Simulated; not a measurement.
**C2H8OSn (SMILES [CH3][SnH]([CH3])[OH]): MP2/def2-SVP (core potential)**

What is the vertical ionisation energy of C2H8OSn at MP2/def2-SVP (core potential)? 

The results are computed with an electronic-structure code.

26 further runs of the same task are left out: 26 set aside as unsound or not needed. Runs told in other sessions of the task aren't counted.

## Step 1: The system as given

C2H8OSn has 12 atoms, charge 0, and is taken as a singlet. SMILES: `[CH3][SnH]([CH3])[OH]`. Geometry: relaxed at PBE0-D4/def2-TZVP. This is one conformer, not always the lowest.

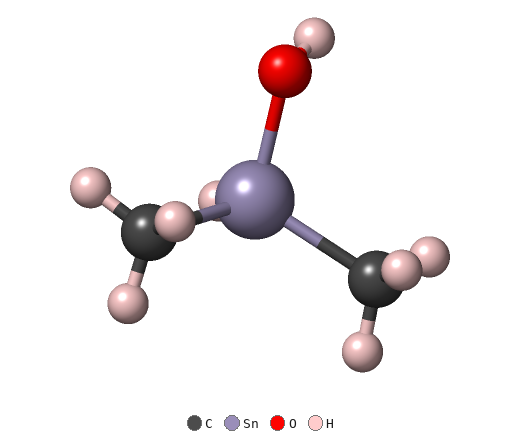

Viewed from a chosen angle; carbon dark grey, tin purple, oxygen red, hydrogen pink.

## Step 2: The energy at MP2/def2-SVP (core potential)

in.yaml

```yaml
crystal:
  periodic: [false, false, false]
  atoms:
    - {symbol: C, position_ang: [-0.737300, 1.161600, -1.330200]}
    - {symbol: Sn, position_ang: [-0.473900, -0.166600, 0.310700]}
    - {symbol: C, position_ang: [1.517400, -0.173800, 1.086500]}
    - {symbol: O, position_ang: [-0.798900, -1.938100, -0.509600]}
    - {symbol: H, position_ang: [-1.759600, 1.088500, -1.700500]}
    - {symbol: H, position_ang: [-0.537700, 2.191200, -1.031000]}
    - {symbol: H, position_ang: [-0.050000, 0.883400, -2.129700]}
    - {symbol: H, position_ang: [-1.637800, 0.046600, 1.558200]}
    - {symbol: H, position_ang: [1.775800, 0.808400, 1.485200]}
    - {symbol: H, position_ang: [1.607000, -0.911900, 1.883800]}
    - {symbol: H, position_ang: [2.214500, -0.428400, 0.287800]}
    - {symbol: H, position_ang: [-1.042500, -2.616300, 0.122900]}
basis:
  gaussian:
    orbitals: def2-SVP
correlation:
  method: mp2
  frozen_orbitals: {C: 1, H: 0, O: 1, Sn: 4}
accuracy: high
```

On the command line:

```sh
$ dft run in.yaml --threads 1 --pin off --max-ram 2610MiB --events-out events.jsonl --progress --plain --runs-dir runs
```

The program printed:

```text
Warning: RAYON_NUM_THREADS=1 ignored (pool sized by the plan → 1); use --threads N
Functional definition: HF
  name "HF"
  exchange = exact_x
  correlation = 0
2661 factors; integrals over basis functions are off by at most 9.5e-9 eV
mean field evaluation 1: about -10022.3717 eV, gradient 4.4e1 eV
mean field evaluation 2: about -10022.4863 eV, gradient 4.4e1 eV
mean field evaluation 4: about -10026.7859 eV, gradient 3.8e0 eV
mean field evaluation 8: about -10026.8431 eV, gradient 1.9e-4 eV
mean field -10026.84305872 eV, -368.4796859694 hartree, gradient 1.8e-8 eV, S^2 0.000000; 0 other end points of the search recorded, 0 dependent functions left out
7 core orbitals not correlated: weight in the atoms' cores, before any rotation towards them, 1.000 or more for the frozen orbitals, at most 0.000 for the correlated occupied ones
reference -10026.84305872 eV, -368.4796859694 hartree; 18, 18 occupied and 83, 83 virtual orbitals, 2661 factors
second order -16.40024648 eV of doubles, -0.00000000 eV of singles
Total energy: -10043.24330520 eV, -369.0823839113 hartree
```

Run time: 7.2 s. Hardware: 1 thread of Arm Neoverse V1, shared host; peak memory 0.37 GiB.

## Step 3: The doublet cation

job.yaml

```yaml
crystal:
  periodic: [false, false, false]
  atoms:
    - {symbol: C, position_ang: [-0.737300, 1.161600, -1.330200]}
    - {symbol: Sn, position_ang: [-0.473900, -0.166600, 0.310700]}
    - {symbol: C, position_ang: [1.517400, -0.173800, 1.086500]}
    - {symbol: O, position_ang: [-0.798900, -1.938100, -0.509600]}
    - {symbol: H, position_ang: [-1.759600, 1.088500, -1.700500]}
    - {symbol: H, position_ang: [-0.537700, 2.191200, -1.031000]}
    - {symbol: H, position_ang: [-0.050000, 0.883400, -2.129700]}
    - {symbol: H, position_ang: [-1.637800, 0.046600, 1.558200]}
    - {symbol: H, position_ang: [1.775800, 0.808400, 1.485200]}
    - {symbol: H, position_ang: [1.607000, -0.911900, 1.883800]}
    - {symbol: H, position_ang: [2.214500, -0.428400, 0.287800]}
    - {symbol: H, position_ang: [-1.042500, -2.616300, 0.122900]}
basis:
  gaussian:
    orbitals: def2-SVP
total_charge: 1
magnetization:
  spin_polarized: true
  initial_magnetization: 1
correlation:
  method: mp2
  frozen_orbitals: {C: 1, H: 0, O: 1, Sn: 4}
accuracy: high
```

On the command line:

```sh
$ dft run job.yaml --threads 1 --pin off --max-ram 2610MiB --events-out events.jsonl --progress --plain --runs-dir runs
```

The program printed:

```text
Warning: RAYON_NUM_THREADS=1 ignored (pool sized by the plan → 1); use --threads N
[... 4 set-up lines as earlier in the session ...]
2661 factors; integrals over basis functions are off by at most 9.5e-9 eV
mean field evaluation 1: about -10007.7603 eV, gradient 4.3e1 eV
mean field evaluation 2: about -10007.8762 eV, gradient 4.3e1 eV
mean field evaluation 4: about -10016.3481 eV, gradient 6.6e0 eV
mean field evaluation 8: about -10016.9240 eV, gradient 1.0e0 eV
mean field evaluation 16: about -10017.3492 eV, gradient 5.2e-1 eV
mean field evaluation 32: about -10013.7465 eV, gradient 2.1e1 eV
mean field evaluation 64: about -10017.7903 eV, gradient 3.6e0 eV
mean field evaluation 96: about -10017.8082 eV, gradient 1.2e0 eV
mean field -10017.95616969 eV, -368.1530988217 hartree, gradient 2.2e-8 eV, S^2 0.760883; 11 other end points of the search recorded, 0 dependent functions left out
7 core orbitals not correlated: weight in the atoms' cores, before any rotation towards them, 1.000 or more for the frozen orbitals, at most 0.000 for the correlated occupied ones
reference -10017.95616969 eV, -368.1530988217 hartree; 18, 17 occupied and 83, 84 virtual orbitals, 2661 factors
second order -14.94028457 eV of doubles, -0.00000000 eV of singles
Total energy: -10032.89645427 eV, -368.7021441529 hartree
```

It took 28 s on 1 thread of Arm Neoverse V1, shared host; peak memory 0.59 GiB.

## Step 4: Results

At MP2/def2-SVP (core potential), 7 core orbitals frozen:

| quantity | value |
| --- | --- |
| singlet C2H8OSn: total energy | -369.08238 Eh |
| singlet C2H8OSn: correlation energy (7 core orbitals frozen) | -602.7 mEh |
| doublet cation: total energy | -368.70214 Eh |
| doublet cation: correlation energy (7 core orbitals frozen) | -549.0 mEh |
| doublet cation: ⟨S²⟩ of the reference determinant | 0.761 |
| vertical ionisation energy (to the doublet cation) | 10.347 eV |

**Reading.** The vertical ionisation energy comes to 10.35 eV (998 kJ/mol).
